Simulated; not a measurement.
**BSiH5S2: molecular dynamics (part 2 of 2)**

BSiH5S2; RKS revPBE/def2-SVP. The geometry comes from this level: PBE0-D4/def2-TZVP.

Geometry of the input (Å):
```
Si 0.3977  0.5957  -1.2566
B  -0.1683  -0.6629  0.2015
S  1.0758  -0.9633  1.6095
S  -0.5168  0.2870  1.8988
H  -0.7480  1.0835  -2.0779
H  1.0819  1.7909  -0.6809
H  1.3585  -0.0715  -2.1811
H  -0.9784  -1.5291  0.0450
H  -1.4140  -0.5768  2.4246
```

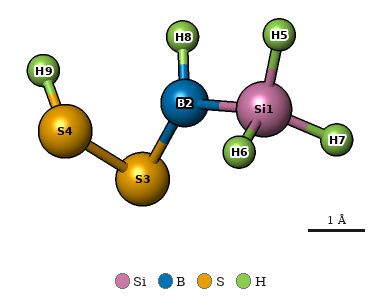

Figure 1. The geometry at step 31 of the log (ball-and-stick view, seen at a tilt; atoms are numbered from 1 in the order of the input).

**Trajectory as extended XYZ, continued**
```
9
Properties=species:S:1:pos:R:3:forces:R:3 step=10 time_fs=20.0 energy=-30289.86686 temperature=595.8
Si    0.4273    0.6254   -1.3580   -2.6454  -1.9263  -0.8774
B    -0.1123   -0.4911    0.2329   -0.8036  -1.1017  -0.2841
S     1.1006   -1.0251    1.6293   -0.3202   0.3765   0.0993
S    -0.5749    0.2773    1.9845    0.1973  -0.3059   0.5346
H    -0.9192    0.6322   -2.2530    1.0852   0.1289   0.6481
H     0.9303    1.9269   -1.4421    0.9170   2.1801   0.2668
H     1.3368   -0.2542   -2.1137    0.5182  -0.3683  -0.3447
H    -0.9805   -1.3613   -0.1373    0.8174   0.7301   0.4419
H    -1.4316   -0.6399    2.6088    0.2341   0.2865  -0.4845
9
Properties=species:S:1:pos:R:3:forces:R:3 step=12 time_fs=24.0 energy=-30289.84405 temperature=582.0
Si    0.4190    0.6173   -1.3802    0.4184   1.3423  -1.9603
B    -0.1086   -0.4677    0.2215   -0.3405  -0.9153   0.2991
S     1.1124   -1.0382    1.6372   -0.8726   0.6200  -0.0921
S    -0.5876    0.2774    2.0111    1.3221   0.5130  -0.3625
H    -0.8230    0.6882   -2.3220    0.4605  -0.1180   0.4582
H     0.9682    2.1691   -1.5738   -0.4002  -1.6225   0.6904
H     1.4413   -0.2715   -2.1862   -0.5143   0.4936   0.5350
H    -0.9433   -1.3265   -0.1560    0.4466   0.4242   0.3551
H    -1.4837   -0.5682    2.5438   -0.5200  -0.7373   0.0771
9
Properties=species:S:1:pos:R:3:forces:R:3 step=14 time_fs=28.0 energy=-30289.66692 temperature=412.3
Si    0.4126    0.6155   -1.4122    2.3190   1.6913  -0.3722
B    -0.1078   -0.4548    0.2148    1.4376   0.9345   1.0886
S     1.1201   -1.0484    1.6448   -1.2017   0.8090  -0.1851
S    -0.5948    0.2792    2.0365    0.6629  -0.4538  -0.2729
H    -0.6729    0.7287   -2.3363   -1.4258  -0.1536  -0.8958
H     0.9571    2.1988   -1.6043   -0.3953  -1.7647   0.7616
H     1.4788   -0.2241   -2.1870   -0.4366   0.3150   0.4585
H    -0.8596   -1.2502   -0.1302   -1.3140  -1.3695  -0.3367
H    -1.5928   -0.5851    2.4771    0.3540  -0.0083  -0.2460
9
Properties=species:S:1:pos:R:3:forces:R:3 step=17 time_fs=34.0 energy=-30289.69586 temperature=466.4
Si    0.4188    0.6266   -1.4644   -2.3264  -2.1867  -0.1853
B    -0.0840   -0.4269    0.2253   -0.8115  -1.3737  -0.3089
S     1.1208   -1.0562    1.6546   -1.2468   0.9516  -0.1833
S    -0.6000    0.2774    2.0721    0.7145  -0.5743  -0.5202
H    -0.7481    0.7338   -2.5245    0.5306  -0.2964   0.7645
H     0.8815    1.9081   -1.4481    1.1883   3.2320   0.4320
H     1.4804   -0.1222   -2.1103    0.7828  -0.7510  -0.5285
H    -0.9436   -1.3478   -0.1150    0.8421   1.0071   0.5382
H    -1.6434   -0.6024    2.3142    0.3264  -0.0085  -0.0085
9
Properties=species:S:1:pos:R:3:forces:R:3 step=19 time_fs=38.0 energy=-30289.96454 temperature=710.8
Si    0.4142    0.6271   -1.5002    0.1622   0.3848   0.0845
B    -0.0767   -0.4266    0.2302    0.1091  -0.3351  -0.2468
S     1.1138   -1.0558    1.6601   -1.0821   0.9349  -0.1625
S    -0.5994    0.2725    2.0932    1.4406   0.1111  -0.6910
H    -0.7696    0.6855   -2.5663    0.8512  -0.0320   0.8627
H     0.9699    2.0665   -1.2574   -0.3553  -0.6361  -0.2139
H     1.5863   -0.1603   -2.1279   -0.4590   0.2478   0.0817
H    -0.9000   -1.2881   -0.0253   -0.1516  -0.0332   0.0387
H    -1.6057   -0.6079    2.1921   -0.5150  -0.6421   0.2466
9
Properties=species:S:1:pos:R:3:forces:R:3 step=21 time_fs=42.0 energy=-30289.58689 temperature=337.2
Si    0.4101    0.6282   -1.5350    2.6108   0.9329   2.3687
B    -0.0668   -0.4301    0.2318    0.9082   0.5997  -0.2411
S     1.1015   -1.0509    1.6648   -0.8104   0.9100  -0.1230
S    -0.5927    0.2673    2.1112    0.3124  -0.9046  -0.5867
H    -0.6802    0.6318   -2.4927   -0.7467   0.2170  -0.6641
H     1.0229    2.1776   -1.0954   -0.8994  -1.8663  -0.8701
H     1.6343   -0.1696   -2.1395   -0.8087   0.5799   0.2103
H    -0.8887   -1.2421    0.0700   -1.0185  -0.9371  -0.3914
H    -1.6213   -0.6877    2.1050    0.4524   0.4686   0.2973
9
Properties=species:S:1:pos:R:3:forces:R:3 step=24 time_fs=48.0 energy=-30289.69198 temperature=430.9
Si    0.4264    0.6382   -1.5630   -1.6178  -1.7012   1.4467
B    -0.0421   -0.4329    0.2251   -1.3059  -1.3015  -0.6943
S     1.0761   -1.0355    1.6709   -0.2363   0.5907  -0.1245
S    -0.5791    0.2523    2.1332    0.8052   0.1336  -0.4194
H    -0.7438    0.6119   -2.5531    0.3445   0.2447   0.3235
H     0.8758    1.8943   -1.0874    0.4580   1.9392   0.0960
H     1.5486   -0.0654   -2.1327    0.9668  -0.5682  -0.6826
H    -1.0140   -1.3020    0.1182    1.0268   0.8765  -0.2397
H    -1.5443   -0.6944    2.0604   -0.4414  -0.2139   0.2943
9
Properties=species:S:1:pos:R:3:forces:R:3 step=26 time_fs=52.0 energy=-30289.79898 temperature=540.8
Si    0.4335    0.6366   -1.5695   -1.3166  -1.8537   0.4551
B    -0.0440   -0.4541    0.2089    0.3311   0.3025  -0.5231
S     1.0572   -1.0212    1.6742    0.1802   0.2208  -0.2049
S    -0.5662    0.2416    2.1454    0.4841   0.4208  -0.4448
H    -0.7939    0.6447   -2.5967    0.9929   0.1053   0.8552
H     0.8114    1.9341   -1.1051    0.4218   1.6132   0.0331
H     1.6023   -0.0551   -2.2211    0.0123   0.0683  -0.1148
H    -0.9492   -1.2141    0.1022   -0.6052  -0.6385  -0.3565
H    -1.5343   -0.7010    2.0890   -0.5007  -0.2387   0.3007
9
Properties=species:S:1:pos:R:3:forces:R:3 step=29 time_fs=58.0 energy=-30289.60888 temperature=399.6
Si    0.4360    0.6211   -1.5721    2.1672   1.6801   2.0568
B    -0.0377   -0.4780    0.1717   -0.7358  -0.5076  -0.3435
S     1.0305   -0.9982    1.6769    0.6344  -0.3678  -0.5600
S    -0.5448    0.2274    2.1597   -1.0594   0.0543  -0.4571
H    -0.6652    0.7187   -2.4831   -1.1739  -0.0336  -0.8758
H     0.7994    2.2687   -1.1611   -0.3121  -2.1411  -0.6237
H     1.6509   -0.0020   -2.3570   -0.6917   0.3975   0.5419
H    -1.0184   -1.2574   -0.0174    0.6878   0.3748   0.1142
H    -1.5955   -0.7182    2.2153    0.4834   0.5434   0.1473
9
Properties=species:S:1:pos:R:3:forces:R:3 step=31 time_fs=62.0 energy=-30289.87765 temperature=670.5
Si    0.4485    0.6205   -1.5618   -0.4774   1.5019   1.1426
B    -0.0382   -0.4964    0.1409   -0.9709  -0.7868  -0.1388
S     1.0159   -0.9844    1.6757    0.9348  -0.8283  -0.7820
S    -0.5357    0.2185    2.1665   -0.4939   1.4961  -0.4805
H    -0.7108    0.7610   -2.4995   -0.2888  -0.3231  -0.0686
H     0.7388    2.1395   -1.3164    0.0939  -0.7690   0.0809
H     1.5655    0.1053   -2.3610    0.6243  -0.4326  -0.2507
H    -1.0297   -1.2927   -0.0973    1.0090   0.6582   0.3850
H    -1.5665   -0.6414    2.3355   -0.4309  -0.5166   0.1121
9
Properties=species:S:1:pos:R:3:forces:R:3 step=33 time_fs=66.0 energy=-30289.44710 temperature=276.5
Si    0.4590    0.6258   -1.5452   -2.4250  -2.6687  -0.6474
B    -0.0499   -0.5241    0.1083    1.4021   1.0831   0.7059
S     1.0057   -0.9744    1.6706    1.0919  -1.0530  -0.9121
S    -0.5294    0.2160    2.1712   -1.2004   1.3664  -0.3329
H    -0.8056    0.7557   -2.5321    0.8362  -0.5100   0.7768
H     0.7003    1.9482   -1.4573    0.9154   3.8128   0.8108
H     1.5605    0.1540   -2.3959    0.5685  -0.6243  -0.2429
H    -0.9142   -1.2503   -0.1267   -1.2786  -1.1991  -0.0786
H    -1.5844   -0.6251    2.4731    0.0898  -0.2071  -0.0797
9
Properties=species:S:1:pos:R:3:forces:R:3 step=36 time_fs=72.0 energy=-30289.54628 temperature=372.2
Si    0.4570    0.6213   -1.5269    1.2579   1.9395  -0.5923
B    -0.0420   -0.5483    0.0769   -0.6528  -1.0456   0.7615
S     1.0001   -0.9685    1.6547    1.0779  -0.9226  -0.8784
S    -0.5317    0.2236    2.1758   -1.5021   0.9010  -0.0810
H    -0.7442    0.6175   -2.3914   -0.4327  -0.0785  -0.3581
H     0.8133    2.2789   -1.4765   -0.3625  -1.9956   0.3460
H     1.6376    0.0896   -2.4529   -0.7741   0.1097   0.8566
H    -0.9741   -1.4131   -0.1671    0.9216   0.9533   0.3350
H    -1.5548   -0.6325    2.6398    0.4668   0.1387  -0.3893
9
Properties=species:S:1:pos:R:3:forces:R:3 step=38 time_fs=76.0 energy=-30289.69480 temperature=535.7
Si    0.4606    0.6281   -1.5191    0.8468   1.7158   0.6957
B    -0.0398   -0.5749    0.0698   -0.2050  -0.5213   0.8161
S     1.0028   -0.9702    1.6385    0.9822  -0.6987  -0.5930
S    -0.5422    0.2345    2.1781   -0.2357   1.4748  -0.5756
H    -0.7383    0.4946   -2.3239   -0.8905   0.1719  -0.8080
H     0.8505    2.2497   -1.4135   -0.5002  -1.8527   0.1335
H     1.5715    0.0485   -2.3525    0.1446  -0.1684   0.1073
H    -0.9321   -1.4312   -0.1497    0.4291   0.5826   0.1407
H    -1.4501   -0.6173    2.6871   -0.5713  -0.7039   0.0834
9
Properties=species:S:1:pos:R:3:forces:R:3 step=40 time_fs=80.0 energy=-30289.65568 temperature=513.9
Si    0.4676    0.6431   -1.5079   -2.6500  -2.8657   0.1447
B    -0.0384   -0.6068    0.0746    1.5523   1.6583   0.7994
S     1.0103   -0.9753    1.6192    0.8551  -0.3248  -0.1618
S    -0.5547    0.2519    2.1781   -0.4869   0.1631  -0.2363
H    -0.8429    0.3998   -2.3623    0.8799   0.6054   0.2734
H     0.8212    1.9728   -1.3255    0.4915   2.4734   0.3812
H     1.5289   -0.0228   -2.2359    0.9187  -0.5035  -0.5824
H    -0.8494   -1.3863   -0.1156   -1.5769  -1.3508  -0.3388
H    -1.4088   -0.6874    2.7361    0.0164   0.1445  -0.2795
9
Properties=species:S:1:pos:R:3:forces:R:3 step=43 time_fs=86.0 energy=-30289.71592 temperature=609.1
Si    0.4562    0.6379   -1.4904    0.6603  -0.5114   0.7815
B    -0.0155   -0.6292    0.0973   -1.5670  -0.5832  -0.3707
S     1.0295   -0.9856    1.5890    0.6652   0.1054   0.4875
S    -0.5778    0.2789    2.1761    0.1964  -0.4551  -0.3955
H    -0.7690    0.4313   -2.3559    0.1959   0.5786  -0.2150
H     0.8949    2.1365   -1.0944   -0.4286  -1.2926  -0.5921
H     1.6287   -0.1993   -2.1622   -0.6632   0.8491   0.3006
H    -0.9678   -1.5083   -0.1158    1.0796   1.0912   0.1995
H    -1.3373   -0.7328    2.7236   -0.1386   0.2181  -0.1957
9
Properties=species:S:1:pos:R:3:forces:R:3 step=45 time_fs=90.0 energy=-30289.58794 temperature=501.1
Si    0.4485    0.6244   -1.4747    1.8459   0.8455   2.3209
B    -0.0206   -0.6494    0.1086   -0.6233   0.7484  -0.4060
S     1.0467   -0.9922    1.5708    0.4770   0.2994   0.7884
S    -0.5931    0.2946    2.1726    1.1348   0.1245  -0.9794
H    -0.6571    0.5686   -2.3785   -1.0808   0.3153  -1.1159
H     0.9196    2.2145   -0.9998   -0.5904  -2.1044  -0.8235
H     1.6108   -0.1928   -2.0769   -0.2127   0.5702  -0.0358
H    -0.9118   -1.4461   -0.0912   -0.1952  -0.1566  -0.0452
H    -1.3040   -0.7149    2.6702   -0.7554  -0.6424   0.2966
9
Properties=species:S:1:pos:R:3:forces:R:3 step=48 time_fs=96.0 energy=-30289.63618 temperature=591.6
Si    0.4469    0.6111   -1.4314   -2.4732  -2.6040  -1.2102
B    -0.0394   -0.6544    0.1163   -1.3417   0.1158  -0.4633
S     1.0769   -0.9992    1.5502   -0.0433   0.6300   0.8084
S    -0.6083    0.3161    2.1596    0.4587  -1.6666  -0.4869
H    -0.6543    0.8494   -2.5998    0.9131  -0.4039   1.0924
H     0.8277    1.8542   -1.0468    1.0891   3.2718   1.0548
H     1.6016   -0.0790   -1.9998    0.7644  -0.3533  -0.6065
H    -0.9578   -1.4653   -0.0780    0.2850   0.1933   0.1408
H    -1.3935   -0.7625    2.6242    0.3478   0.8169  -0.3294
9
Properties=species:S:1:pos:R:3:forces:R:3 step=50 time_fs=100.0 energy=-30289.86639 temperature=831.2
Si    0.4341    0.5924   -1.4052    0.5702   0.3556  -1.1790
B    -0.0675   -0.6478    0.1151   -1.8365  -0.9367  -0.0396
S     1.0977   -1.0004    1.5411   -0.5761   0.7593   0.5378
S    -0.6151    0.3221    2.1474    1.4270  -0.5066  -1.0667
H    -0.5255    0.9859   -2.5985    0.3671  -0.6240   0.8386
H     0.8890    1.9539   -0.9690    0.1248   0.1317   0.2670
H     1.7191   -0.0484   -2.0501   -0.7364   0.2721   0.2593
H    -1.0229   -1.5175   -0.0634    1.0524   0.9535   0.2417
H    -1.4203   -0.6809    2.5470   -0.3925  -0.4049   0.1409
```

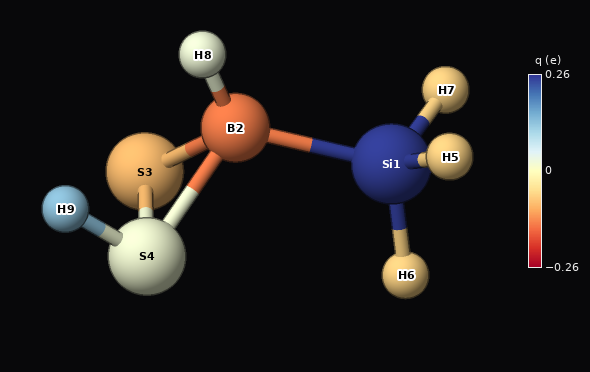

Figure 2. Mulliken charges, as the colour of each atom (ball-and-stick view, seen at a tilt; atoms are numbered from 1 in the order of the input). By element: Si +0.25, B −0.14, S −0.09 to +0.02 and H −0.06 to +0.13 e.

**Summary**

```tsv
quantity	value
outcome	finished
mean temperature over the second half	537 K
trajectory	50 steps, 100 fs
ensemble	nvt_nose_hoover
temperature in the input	1000 K
time step	2 fs
potential energy (last step)	−30289.8664 eV
SCF solution under orbital rotations (last step)	stable
largest force (length of the vector) (last step)	2.062 eV/Å
dipole moment (last step)	2.91 D
wall time	2.1 min (CPU time 4 min)
peak memory	0.13 GiB
```

So short a trajectory is not equilibrated. The mean temperature stays far from the 1000 K of the thermostat over the second half: the run isn't equilibrated.

Hardware used: 2 threads of Arm Neoverse N1. The host was shared, and the program was a development build.
